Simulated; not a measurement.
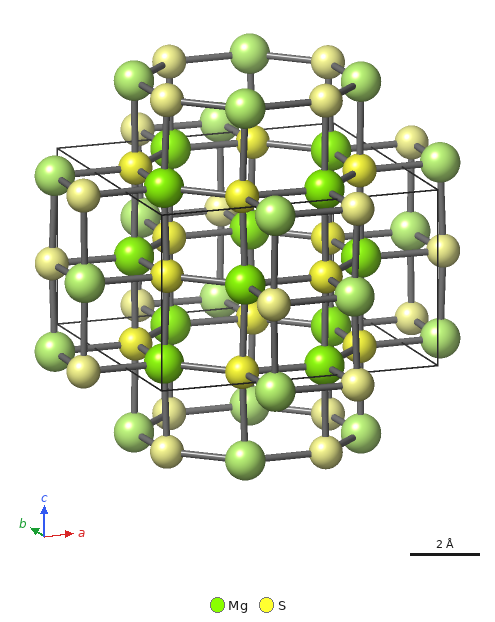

Fig. 1: The structure as given in the input (ball-and-stick view of the cell 2 times as large as that of the calculation, set on its symmetry axes, seen slightly off an axis; neighbours outside the cell are drawn fainter).

## Geometry relaxation, with input and output: MgS

The run: geometry relaxation of MgS (I4/mcm, 8 atoms in the cell). Method and program: DFT PBE, scalar-relativistic, plane waves, PAW, no spin polarisation.

The structure was made by a generator, so it may or may not be a known phase.

The program's output
```
Engine: dft, aarch64-unknown-linux-gnu
Pseudopotentials: kind: paw
Pseudopotential: Mg, paw, valence charge 10, recommended cutoff 420 eV (normal), Mg.paw
Pseudopotential: S, paw, valence charge 6, recommended cutoff 420 eV (normal), S.paw
Functional definition: PBE
  parameter kappa = 0.804
  parameter beta = 0.06672455060314922
  exchange = pbe_x(kappa = kappa, mu = beta*pi^2/3)
  correlation = pbe_c(beta = beta)
Crystal: 8 atoms, lattice volume = 192.476 Å³
Basis set: ecut = 420 eV, 3757 PW (Γ), exchange–correlation on 90×90×90 points (8 copies of the dense FFT grid, shifted against one another)
Bands: 40, of which v1, the nominal top of the filled ones, is band 32 counted from 1 (31 counted from 0)
Symmetry: 16 space group operations
Space group: I4/mcm (ITA 140), of the structure as read, at distance tolerance 5.8e-5 Å
k-points: 30 of 216
Non-local potential: Mg, projectors of the file, l = 0: 3, l = 1: 2, l = 2: 1
Non-local potential: S, projectors of the file, l = 0: 2, l = 1: 2, l = 2: 2
PAW form: soft (Blöchl's): semilocal exchange-correlation on the pseudo side does not see the compensation charge
PAW one-centre angular grid: Mg, 110 points (default); XC on 64 Gauss nodes
PAW one-centre angular grid: S, 110 points (default); XC on 64 Gauss nodes
Initial density: superposition of atomic densities (neutral atoms: chi_scale 0, normalization atom), corrected by the library's trained network
Initial wavefunctions: pseudopotential atomic-orbital guess
Functional: x = pbe(κ = 0.804, μ = 0.2195149727645171), c = pbe(β = 0.06672455060314922)
SCF iter   1: F=—  HF=-11314.359935 eV  |F-HF|=—  |Δ(HF+E_count)|=         —  Δρ=1.12e-3  dr2=5.33e-3  ethr=1.77e-3  ⟨swp⟩=5.3  Hψ=4670  notcnv=0  defer=160
preconditioner: auto → Resta (q_TF=auto, 2.271 Å⁻¹)  ε∞=3.4  [insulator: Δε(μ)=2.933 eV  Ē_g=9.695 eV  n_scr=36 (ndim 8)  ℏωp=15.1 eV  f_vac=0.176  ε∞_Penn≈3.4]
SCF iter   2: F=—  HF=-11314.358912 eV  |F-HF|=—  |Δ(HF+E_count)|=   1.02e-3  Δρ=5.60e-4  dr2=1.32e-3  ethr=8.33e-6  ⟨swp⟩=2.8  Hψ=1931  notcnv=0  defer=178
SCF iter   3: F=—  HF=-11314.359629 eV  |F-HF|=—  |Δ(HF+E_count)|=   7.17e-4  Δρ=1.86e-4  dr2=2.38e-4  ethr=2.06e-6  ⟨swp⟩=2.6  Hψ=1558  notcnv=0  defer=177
SCF iter   4: F=—  HF=-11314.359877 eV  |F-HF|=—  |Δ(HF+E_count)|=   2.48e-4  Δρ=5.40e-5  dr2=1.36e-5  ethr=3.72e-7  ⟨swp⟩=2.5  Hψ=1578  notcnv=0  defer=176
SCF iter   5: F=—  HF=-11314.359782 eV  |F-HF|=—  |Δ(HF+E_count)|=   9.48e-5  Δρ=1.29e-5  dr2=5.85e-7  ethr=2.13e-8  ⟨swp⟩=2.0  Hψ=1629  notcnv=0  defer=149
SCF iter   6: F=-11314.359783 eV  HF=-11314.359783 eV  |F-HF|=5.57e-8  |Δ(HF+E_count)|=   5.76e-7  Δρ=3.97e-6  dr2=4.22e-8  ethr=1.56e-10  ⟨swp⟩=14.5  Hψ=6891  notcnv=0
SCF 1 converged in 6 iterations: F = -11314.359783 eV  dr2 = 4.22e-8
  greatest PAW one-centre occupation: 1.000 electrons in one spin orbital (limit 2), on the Mg atom at site 3 (counted from 0), in its partial waves of l = 0
relax step   1: F+E_penalty+E_count = -11314.35978303 eV  Δ(F+E_penalty+E_count) = +0.000e0 eV  max|allowed force component| = 2.290e-4 eV/Å  Δτ_max = 0.0000 Å  P = +0.012 GPa  Ω = 192.476 Å³  (6 SCF iters, dr2 threshold 1.00e-7 eV, accepted)
Crystal: 8 atoms, lattice volume = 192.513 Å³
Initial density: handed on by an earlier stage of this run
Initial wavefunctions: those handed on with the density
iter 1 solved again at ethr=4.19e-10 eV; its pass at ethr=3.10e-3 eV (dr2=2.68e-7 eV) is discarded
SCF iter   1: F=—  HF=-11314.359862 eV  |F-HF|=—  |Δ(HF+E_count)|=         —  Δρ=1.12e-5  dr2=3.51e-7  ethr=4.19e-10  ⟨swp⟩=3.0  Hψ=4892  notcnv=0
preconditioner: auto → Resta (q_TF=auto, 2.271 Å⁻¹)  ε∞=3.4  [insulator: Δε(μ)=2.941 eV  Ē_g=9.676 eV  n_scr=36 (ndim 8)  ℏωp=15.1 eV  f_vac=0.178  ε∞_Penn≈3.4]
SCF iter   2: F=—  HF=-11314.359786 eV  |F-HF|=—  |Δ(HF+E_count)|=   7.55e-5  Δρ=6.16e-6  dr2=1.17e-7  ethr=4.19e-10  ⟨swp⟩=2.0  Hψ=2072  notcnv=0
SCF iter   3: F=—  HF=-11314.359786 eV  |F-HF|=—  |Δ(HF+E_count)|=   7.05e-9  Δρ=1.47e-6  dr2=5.78e-9  ethr=1.83e-10  ⟨swp⟩=2.0  Hψ=1597  notcnv=0
SCF iter   4: F=-11314.359786 eV  HF=-11314.359786 eV  |F-HF|=3.15e-10  |Δ(HF+E_count)|=   3.34e-9  Δρ=4.81e-7  dr2=6.76e-10  ethr=3.23e-12  ⟨swp⟩=7.0  Hψ=5075  notcnv=0
SCF 2 converged in 4 iterations: F = -11314.359786 eV  dr2 = 6.76e-10
relax step   2: F+E_penalty+E_count = -11314.35978632 eV  Δ(F+E_penalty+E_count) = -3.286e-6 eV  max|allowed force component| = 1.825e-4 eV/Å  Δτ_max = 0.0001 Å  P = +0.001 GPa  Ω = 192.513 Å³  energy of the carried Pulay correction = -7.422e-7 eV  (4 SCF iters, dr2 threshold 2.07e-9 eV, accepted)
Crystal: 8 atoms, lattice volume = 192.524 Å³
iter 1 solved again at ethr=9.43e-11 eV; its pass at ethr=3.10e-3 eV (dr2=6.04e-8 eV) is discarded
SCF iter   1: F=—  HF=-11314.359863 eV  |F-HF|=—  |Δ(HF+E_count)|=         —  Δρ=9.96e-6  dr2=2.06e-7  ethr=9.43e-11  ⟨swp⟩=3.0  Hψ=4955  notcnv=0
preconditioner: auto → Resta (q_TF=auto, 2.271 Å⁻¹)  ε∞=3.4  [insulator: Δε(μ)=2.940 eV  Ē_g=9.675 eV  n_scr=36 (ndim 8)  ℏωp=15.1 eV  f_vac=0.178  ε∞_Penn≈3.4]
SCF iter   2: F=—  HF=-11314.359788 eV  |F-HF|=—  |Δ(HF+E_count)|=   7.53e-5  Δρ=5.44e-6  dr2=6.61e-8  ethr=9.43e-11  ⟨swp⟩=2.6  Hψ=2131  notcnv=0
SCF iter   3: F=—  HF=-11314.359788 eV  |F-HF|=—  |Δ(HF+E_count)|=   1.82e-8  Δρ=1.19e-6  dr2=1.44e-9  ethr=9.43e-11  ⟨swp⟩=2.0  Hψ=1580  notcnv=0
SCF iter   4: F=-11314.359788 eV  HF=-11314.359788 eV  |F-HF|=3.38e-10  |Δ(HF+E_count)|=   1.16e-9  Δρ=5.22e-7  dr2=2.31e-10  ethr=1.00e-12  ⟨swp⟩=7.3  Hψ=5110  notcnv=0
SCF 3 converged in 4 iterations: F = -11314.359788 eV  dr2 = 2.31e-10
  greatest PAW one-centre occupation: 1.000 electrons in one spin orbital (limit 2), on the Mg atom at site 1 (counted from 0), in its partial waves of l = 0
relax step   3: F+E_penalty+E_count = -11314.35978756 eV  Δ(F+E_penalty+E_count) = -1.242e-6 eV  max|allowed force component| = 1.981e-4 eV/Å  Δτ_max = 0.0000 Å  P = -0.002 GPa  Ω = 192.524 Å³  energy of the carried Pulay correction = -9.597e-7 eV  (4 SCF iters, dr2 threshold 3.40e-10 eV, accepted)
Initial wavefunctions: pseudopotential atomic-orbital guess (no wavefunctions were taken with the density)
iter 1 solved again at ethr=3.11e-8 eV; its pass at ethr=3.10e-3 eV (dr2=1.99e-5 eV) is discarded
SCF iter   1: F=—  HF=-11314.359879 eV  |F-HF|=—  |Δ(HF+E_count)|=         —  Δρ=1.03e-5  dr2=7.55e-9  ethr=3.11e-8  ⟨swp⟩=4.2  Hψ=7973  notcnv=0  defer=175
preconditioner: auto → Resta (q_TF=auto, 2.271 Å⁻¹)  ε∞=3.4  [insulator: Δε(μ)=2.940 eV  Ē_g=9.689 eV  n_scr=36 (ndim 8)  ℏωp=15.1 eV  f_vac=0.178  ε∞_Penn≈3.4]
SCF iter   2: F=—  HF=-11314.359783 eV  |F-HF|=—  |Δ(HF+E_count)|=   9.56e-5  Δρ=5.08e-6  dr2=1.48e-9  ethr=1.18e-11  ⟨swp⟩=3.1  Hψ=2687  notcnv=0  defer=158
SCF iter   3: F=—  HF=-11314.359787 eV  |F-HF|=—  |Δ(HF+E_count)|=   3.88e-6  Δρ=2.40e-6  dr2=3.40e-10  ethr=2.31e-12  ⟨swp⟩=2.0  Hψ=1430  notcnv=0  defer=158
SCF iter   4: F=—  HF=-11314.359788 eV  |F-HF|=—  |Δ(HF+E_count)|=   1.10e-6  Δρ=4.79e-8  dr2=5.38e-12  ethr=1.00e-12  ⟨swp⟩=2.0  Hψ=1420  notcnv=0  defer=158
SCF iter   5: F=-11314.359788 eV  HF=-11314.359788 eV  |F-HF|=3.64e-12  |Δ(HF+E_count)|=  5.46e-12  Δρ=1.67e-8  dr2=9.01e-13  ethr=1.00e-12  ⟨swp⟩=14.6  Hψ=7319  notcnv=0
SCF 4 converged in 5 iterations: F = -11314.359788 eV  dr2 = 9.01e-13
relax step   4: F+E_penalty+E_count = -11314.35978817 eV  Δ(F+E_penalty+E_count) = -6.110e-7 eV  max|allowed force component| = 1.989e-4 eV/Å  Δτ_max = 0.0000 Å  P = -0.002 GPa  Ω = 192.524 Å³  stress off target by 3.36e-3 GPa  SCF on the basis re-selected at this cell (its energy is not comparable with the rows above)  (5 SCF iters)
```

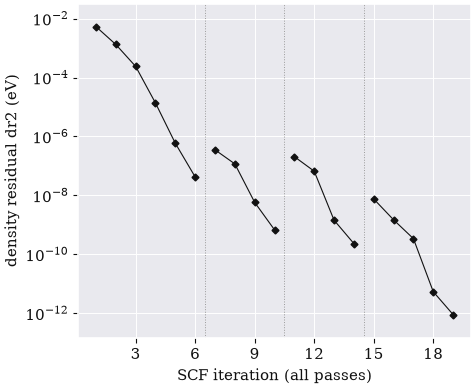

Fig. 2: Convergence of the self-consistent field: density residual dr2 against the SCF iteration. The dotted lines part the SCF passes of the relaxation: geometry steps, rejected trials and re-solves on a re-selected basis. The passes take 6, 4, 4 and 5 iterations.

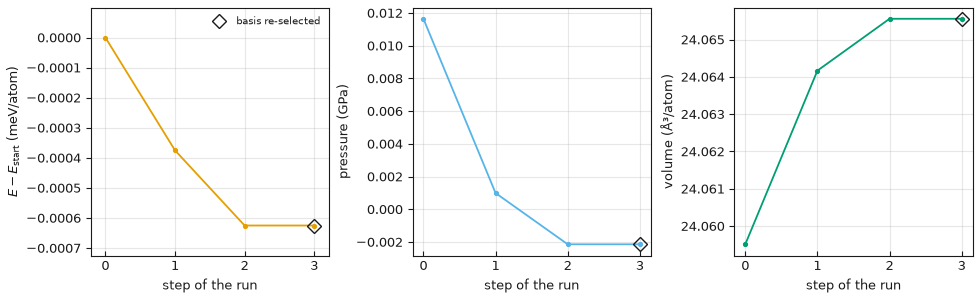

Fig. 3: Progress of the relaxation, step by step (the first geometry is step 0 here and step 1 in the log). The atoms keep their places relative to the cell (all moves are under 0.005 Å). The space group stays I4/mcm (No. 140). After 2 geometry steps the energy has fallen by next to nothing (0.0 meV per atom). The largest force component goes from 0.00023 to 0.0002 eV/Å. Pressure: 0.01 GPa at the start and 0.00 GPa at the end. A last SCF at the same geometry on a re-selected plane-wave basis shifts the energy by next to nothing (0.0 meV per atom). (Atoms are counted from 1 in the order of the input.)

```
basis re-selected at this cell: Δ(F+E_penalty+E_count) = -6.110e-7 eV, ΔP = -0.000 GPa vs the last step (what re-selecting the basis moved, of the pressure what is left beyond the Pulay correction that the steps carried, after the strain that the cell walked since its last selection, with what the two solves' SCF thresholds leave and, on support functions, any second-order correction that the steps lacked; it is no measure of the basis error at this ecutwfc). This SCF's stress stands 3.36e-3 GPa from its target on what of the cell is left free (relax.cell.stress_tol is 1.00e-2 GPa) and its largest allowed force component is 1.99e-4 eV/Å (relax.f_tol is 1.00e-3 eV/Å): within both
SCF converged after 5 iterations
Free energy (F): -11314.359788 eV
Harris-Foulkes:  -11314.359788 eV  (|F-HF|=3.64e-12)
Internal energy: -11314.359788 eV  (E = F + TS)
E sigma→0 (E₀):  -11314.359788 eV
Fermi energy:    3.314726 eV
--- Per-component energies (eV) ---
  E_band       = -1520.376217
  E_kinetic    = 737.404089
  E_local      = -8424.032820  (includes V_loc(G=0)·N_el)
  E_nonlocal   = 493.920242
  E_hartree    = 3155.783045
  E_xc         = -508.823729
  E_vxc        = -505.052390  (∫ρ·V_xc dr)
  E_paw        = -3572.117796  (= ΣΔE_a)
  E_vpaw       = -134.181459  (= ΣTr[D̂ρ^β])
  E_aug_tail   = -0.000000  (compensation charges beyond the density's cutoff)
  E_ewald      = -3196.492819
  E_smearing   = -0.000000  (= −TS)
  E_closure    = 0.000000  (closes the sum)
  Σ components = -11314.359788   (vs F -11314.359788, Δ=0.00e0)
--- Forces (eV/Å), atoms counted from 1 ---
  atom   1  Mg     0.00003768     0.00003768     0.00000000
  atom   2  Mg    -0.00003768    -0.00003768     0.00000000
  atom   3  Mg     0.00003768    -0.00003768    -0.00000000
  atom   4  Mg    -0.00003768     0.00003768     0.00000000
  atom   5  S      0.00019895    -0.00019895    -0.00000000
  atom   6  S     -0.00019895     0.00019895    -0.00000000
  atom   7  S      0.00019895     0.00019895     0.00000000
  atom   8  S     -0.00019895    -0.00019895     0.00000000
  max |Σ_I F_I| component: 2.60e-18 eV/Å
--- Stress (GPa, compression-positive) ---
       -0.003362      -0.000000       0.000000
       -0.000000      -0.003362      -0.000000
        0.000000      -0.000000       0.000301
  P = ⅓ Tr σ = -0.0021 GPa (-0.021 kbar)
--- Band table (eV; the first three rows and the last of 30) ---
  k-point 0: bands = ["-71.4371", "-71.4368", "-71.4367", "-71.4367", "-38.2131", "-38.2128", "-38.2128", "-38.2111", "-38.1878", "-38.1869", "-38.1869", "-38.1836", "-38.1800", "-38.1782", "-38.1741", "-38.1741", "-8.8588", "-7.8290", "-7.5467", "-7.5467", "-0.4309", "0.0297", "0.6099", "0.7157", "0.7157", "0.7316", "0.7316", "1.5046", "2.6392", "2.6581", "2.6581", "3.3147", "6.2550", "7.6384", "7.6384", "8.6515", "8.8148", "9.6285", "10.0324", "10.0324"]
  k-point 1: bands = ["-71.4371", "-71.4368", "-71.4367", "-71.4367", "-38.2131", "-38.2128", "-38.2127", "-38.2111", "-38.1882", "-38.1869", "-38.1865", "-38.1837", "-38.1799", "-38.1780", "-38.1743", "-38.1741", "-8.8156", "-7.8945", "-7.5461", "-7.5453", "-0.4221", "0.1422", "0.2986", "0.7282", "0.7394", "0.8129", "1.1565", "1.4111", "2.3834", "2.6409", "2.7247", "3.1970", "6.5816", "7.2825", "7.8270", "8.7995", "9.0146", "9.2256", "9.8049", "9.9197"]
  k-point 2: bands = ["-71.4371", "-71.4368", "-71.4367", "-71.4367", "-38.2132", "-38.2128", "-38.2126", "-38.2111", "-38.1886", "-38.1869", "-38.1858", "-38.1840", "-38.1798", "-38.1775", "-38.1750", "-38.1741", "-8.7070", "-8.0446", "-7.5450", "-7.5450", "-0.4271", "0.0718", "0.5185", "0.7215", "0.8197", "0.9977", "1.2026", "1.6996", "1.7747", "2.6973", "2.7969", "2.8712", "6.8534", "7.4583", "7.9754", "8.2538", "9.1183", "9.2153", "9.5260", "9.7884"]
  k-point 29: bands = ["-71.4370", "-71.4368", "-71.4368", "-71.4367", "-38.2134", "-38.2125", "-38.2125", "-38.2112", "-38.1893", "-38.1854", "-38.1854", "-38.1851", "-38.1789", "-38.1764", "-38.1756", "-38.1756", "-8.2580", "-8.1364", "-8.1364", "-7.4139", "-0.3471", "-0.0096", "0.4119", "1.1096", "1.1096", "1.5941", "1.6334", "1.6334", "1.8718", "2.0852", "2.0852", "2.6836", "6.3251", "7.7451", "8.1844", "8.6256", "8.6256", "8.7153", "9.8167", "10.1610"]
--- Relaxed structure (3 steps of the walk, 3 accepted, 1 SCFs on fresh bases) ---
  F+E_penalty+E_count = -11314.35978817 eV   max|allowed force component| = 1.989e-4 eV/Å   (the final SCF, on the basis selected at the relaxed cell)
  cell:  # Å, volume = 192.5245 Å³
    - [-4.280284395636007, 4.280284395636007, 2.6271251388237253]
    - [4.280284395636007, -4.280284395636007, 2.6271251388237253]
    - [4.280284395636007, 4.280284395636007, -2.6271251388237253]
  atoms:
    - { symbol: Mg, position: [0.1431980479708007, 0.6431980479708008, 0.7863960959416015] }
    - { symbol: Mg, position: [0.8568019520291992, 0.3568019520291993, 0.21360390405839852] }
    - { symbol: Mg, position: [0.35680195202919923, 0.1431980479708007, 0.49999999999999994] }
    - { symbol: Mg, position: [0.6431980479708006, 0.8568019520291992, 0.49999999999999994] }
    - { symbol: S, position: [0.8486685509543677, 0.6513314490456323, 0.5] }
    - { symbol: S, position: [0.15133144904563245, 0.3486685509543676, 0.5] }
    - { symbol: S, position: [0.6513314490456323, 0.15133144904563237, 0.8026628980912649] }
    - { symbol: S, position: [0.34866855095436744, 0.8486685509543677, 0.19733710190873519] }
```

Trajectory as extended XYZ (Å, eV, eV/Å), 4 frames, from step=1 to step=4
```
8
Lattice="-4.2804 4.2804 2.6263 4.2804 -4.2804 2.6263 4.2804 4.2804 -2.6263" Properties=species:S:1:pos:R:3:forces:R:3 step=1 energy=-11314.35978 pressure_GPa=0.01
Mg    5.5063    1.2259    0.0000   -0.0001  -0.0001   0.0000
Mg   -1.2259    3.0545    2.6263    0.0001   0.0001   0.0000
Mg    1.2259    3.0545    0.0000   -0.0001   0.0001   0.0000
Mg    3.0545    1.2259    2.6263    0.0001  -0.0001   0.0000
S     1.2955    2.9849    2.6263    0.0002  -0.0002   0.0000
S     2.9849    1.2955    0.0000   -0.0002   0.0002   0.0000
S     1.2955    5.5759    0.0000    0.0002   0.0002   0.0000
S     2.9849   -1.2955    2.6263   -0.0002  -0.0002   0.0000
8
Lattice="-4.2805 4.2805 2.6267 4.2805 -4.2805 2.6267 4.2805 4.2805 -2.6267" Properties=species:S:1:pos:R:3:forces:R:3 step=2 energy=-11314.35979 pressure_GPa=0.00
Mg    5.5064    1.2259    0.0000   -0.0001  -0.0001   0.0000
Mg   -1.2259    3.0546    2.6267    0.0001   0.0001   0.0000
Mg    1.2259    3.0546    0.0000   -0.0001   0.0001   0.0000
Mg    3.0546    1.2259    2.6267    0.0001  -0.0001   0.0000
S     1.2956    2.9849    2.6267   -0.0002   0.0002   0.0000
S     2.9849    1.2956    0.0000    0.0002  -0.0002   0.0000
S     1.2956    5.5760    0.0000   -0.0002  -0.0002   0.0000
S     2.9849   -1.2956    2.6267    0.0002   0.0002   0.0000
8
Lattice="-4.2803 4.2803 2.6271 4.2803 -4.2803 2.6271 4.2803 4.2803 -2.6271" Properties=species:S:1:pos:R:3:forces:R:3 step=3 energy=-11314.35979 pressure_GPa=-0.00
Mg    5.5061    1.2259    0.0000    0.0000   0.0000   0.0000
Mg   -1.2259    3.0544    2.6271    0.0000   0.0000   0.0000
Mg    1.2259    3.0544    0.0000    0.0000   0.0000   0.0000
Mg    3.0544    1.2259    2.6271    0.0000   0.0000   0.0000
S     1.2955    2.9848    2.6271    0.0002  -0.0002   0.0000
S     2.9848    1.2955    0.0000   -0.0002   0.0002   0.0000
S     1.2955    5.5758    0.0000    0.0002   0.0002   0.0000
S     2.9848   -1.2955    2.6271   -0.0002  -0.0002   0.0000
8
Lattice="-4.2803 4.2803 2.6271 4.2803 -4.2803 2.6271 4.2803 4.2803 -2.6271" Properties=species:S:1:pos:R:3:forces:R:3 step=4 energy=-11314.35979 pressure_GPa=-0.00
Mg    5.5061    1.2259    0.0000    0.0000   0.0000   0.0000
Mg   -1.2259    3.0544    2.6271    0.0000   0.0000   0.0000
Mg    1.2259    3.0544    0.0000    0.0000   0.0000   0.0000
Mg    3.0544    1.2259    2.6271    0.0000   0.0000   0.0000
S     1.2955    2.9848    2.6271    0.0002  -0.0002   0.0000
S     2.9848    1.2955    0.0000   -0.0002   0.0002   0.0000
S     1.2955    5.5758    0.0000    0.0002   0.0002   0.0000
S     2.9848   -1.2955    2.6271   -0.0002  -0.0002   0.0000
```

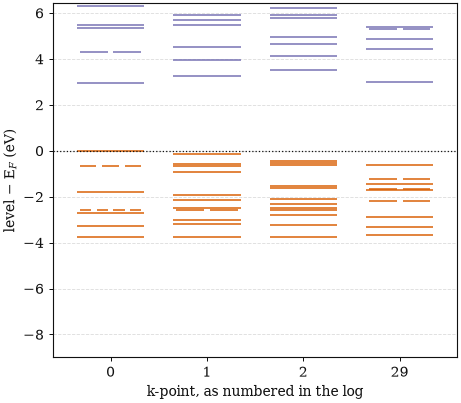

Fig. 4: Kohn–Sham levels near the Fermi level (dotted) at the few k-points that the log prints; levels within 0.02 eV of each other stand side by side. Among these points the highest filled and lowest empty levels are 2.94 eV apart, which is the gap on the mesh.

This output came from the following input.

Input file
```yaml
crystal:
  lattice:
    - [-4.2804124, 4.2804124, 2.626308]
    - [4.2804124, -4.2804124, 2.626308]
    - [4.2804124, 4.2804124, -2.626308]
  atoms:
    - { symbol: Mg, position: [0.1432015, 0.6432015, 0.786403] }
    - { symbol: Mg, position: [0.8567985, 0.3567985, 0.213597] }
    - { symbol: Mg, position: [0.3567985, 0.1432015, 0.5] }
    - { symbol: Mg, position: [0.6432015, 0.8567985, 0.5] }
    - { symbol: S, position: [0.84867, 0.65133, 0.5] }
    - { symbol: S, position: [0.15133, 0.34867, 0.5] }
    - { symbol: S, position: [0.65133, 0.15133, 0.80266] }
    - { symbol: S, position: [0.34867, 0.84867, 0.19734] }
basis:
  ecutwfc: 420
kpoints:
  mp_grid: { grid: [6, 6, 6] }
hamiltonian:
  xc: pbe
scf:
  occupations: { method: fixed }
output:
  forces: true
  stress: true
  eigenvalues: true
relax:
  adjacent_minimum: "off"
  f_tol: 0.001
  max_steps: 60
  cell: { stress_tol: 0.01 }
```

Launch command:
```bash
dft run input.yaml --threads 4 --pin off --max-ram 8192MiB --backend cpu --events-out ev --progress --plain --runs-dir out
```

Results in brief

| quantity | value |
| --- | --- |
| outcome | converged |
| space group (tolerance 0.01 Å) | I4/mcm (140) |
| electrons treated | 64 |
| free energy | −11314.3598 eV |
| Fermi energy | 3.315 eV |
| gap on the k-point mesh | 2.94 eV |
| pressure | 0.00 GPa |
| final volume | 192.52 Å³ |
| largest force (length of the vector) at the end | under 0.001 eV/Å |
| final cell | a = 6.599 Å, b = 6.599 Å, c = 6.599 Å, α = 99.12°, β = 99.12°, γ = 133.08° |
| hardware | 4 threads of Arm Neoverse V2, 24 GiB of memory available, shared host |
| wall time | 11 s (CPU time 40 s) |
| peak memory | 0.6 GiB |
